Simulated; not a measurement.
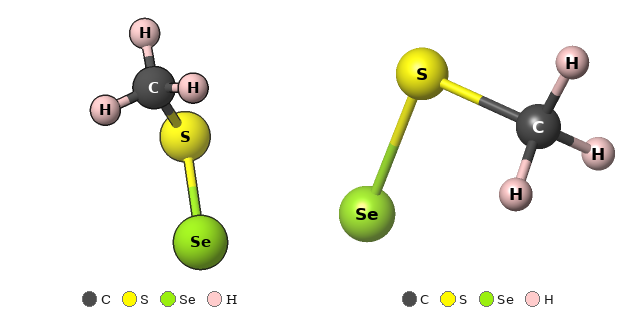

Simulated data, not a measurement (program: the program).

Both panels show the same species.

The species has charge −1 and is a spin singlet.

Identify the structure.

It has 6 atoms: 1 carbon, 3 hydrogen, 1 sulfur and 1 selenium (CH₃SSe⁻). As SMILES it reads `CS[Se-]`. It has no ring. This geometry has Cs symmetry. Coordination: 1 C tetrahedral; 1 S bent.

The PBE0-D4/def2-TZVPD relaxation behind this (6 atoms in its input) needed 30 s of wall time on 2 threads of Arm Neoverse V1. The host was shared, so the time is rough. The program was a development build.
